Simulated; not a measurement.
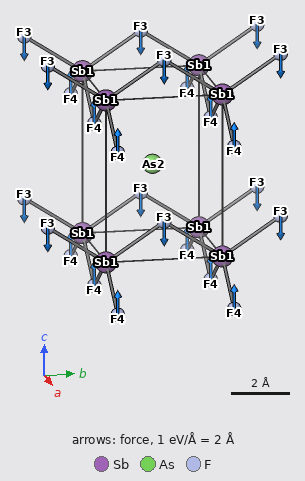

Starting geometry of a crystal of SbAsF$_{2}$ (a generated structure, set up in P-4m2) (coarse preliminary run) with the computed forces as blue arrows. Style: ball-and-stick. Shown: the cell of the calculation, slightly off an axis.

These are results of an electronic-structure code, DFT PBE, scalar-relativistic, plane waves, PAW, not measurements.

The input:
```yaml
crystal:
  lattice:
    - [4.11451133, 0.0, 0.0]
    - [0.0, 4.11451133, 0.0]
    - [0.0, 0.0, 5.79701399]
  atoms:
    - { symbol: Sb, position: [0.0, 0.0, 0.0] }
    - { symbol: As, position: [0.5, 0.5, 0.5] }
    - { symbol: F, position: [0.0, 0.5, 0.23336537] }
    - { symbol: F, position: [0.5, 0.0, 0.76663463] }
basis:
  ecutwfc: 420
kpoints:
  mp_grid: { grid: [4, 4, 4] }
hamiltonian:
  xc: pbe
scf:
  occupations: { method: gaussian, width: 0.1 }
  lower_state_search: "off"
output:
  forces: true
  stress: true
  eigenvalues: true
relax:
  adjacent_minimum: "off"
  f_tol: 0.04
  max_steps: 70
  cell: { stress_tol: 0.4 }
```

Command:
```bash
dft run input.yaml --threads 1 --pin off --max-ram 2560MiB --backend cpu --events-out ev --progress --plain --runs-dir out
```

**Is this structure relaxed? If not, where do the atoms go?**

It isn't relaxed: the largest force vector, on F atoms, is 0.45 eV/Å. The atoms end up moving mostly along the starting forces (cosine between the two patterns 1.00). Over 18 accepted moves (22 points after the start) the energy falls by 286 meV per atom. The largest force component goes from 0.45 to under 0.0001 eV/Å. Pressure: −4.48 GPa at the start and 0.01 GPa at the end. The line search rejected the trial step at point 17 of the run, counted from 0. The SCF was repeated 3 times at an unchanged geometry on a basis and grid sized afresh for the cell, which shifted the energy by 7.7 meV per atom at most. The largest moves relative to the cell, 0.77 Å, are those of F3 and F4. F4 goes along +c. Sb and As stay in place. Cell: a = b 4.115 → 4.687 Å (+13.9 %), c 5.797 → 3.304 Å (−43.0 %). Volume −26.1 %. Near-neighbour distances that change, for instance: As2–As2 5.797 → 3.304 Å, Sb1–F3 2.462 → 2.343 Å. Among the angles between lasting bonds that change: F3–Sb1–F3 113.3° → 180.0°, Sb1–F3–Sb1 113.3° → 180.0°, F3–Sb1–F4 107.6° → 90.0°. The space group (tolerance 0.01 Å) goes from P-4m2 (No. 115) to P4/mmm (No. 123).

Limits of the set-up: the k-point mesh may be coarse for a cell with partly filled bands.

The PBE cell relaxation behind this (4 atoms in its input) took 98 s of wall time on one thread of Arm Neoverse V2, with a peak memory of 0.39 GiB. The host was shared with other jobs. The program was a development build.
